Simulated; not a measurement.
# Where F sits on Zr(0001)

F atoms on one face of a Zr(0001) slab of four planes, one for every nine atoms of the outermost plane. The atoms were relaxed with RPBE. Deeper planes are drawn paler.

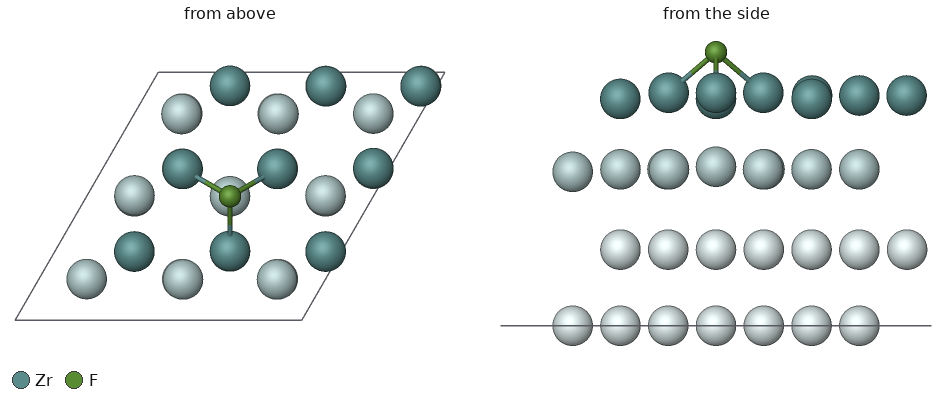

Each F sits in a hollow between three atoms, 1.47 Å above the outermost plane of Zr, with F–Zr distances of 2.30 Å. An atom of the second plane lies straight below, which makes it the hcp hollow. Whether another site would be lower in energy isn't told by this run.

Measured cost: 12 min on 4 threads of Arm Neoverse V2, shared host (relaxation of atoms, RPBE, Zr36F, 37 atoms, k-mesh 4×4×1, cutoff 420 eV).
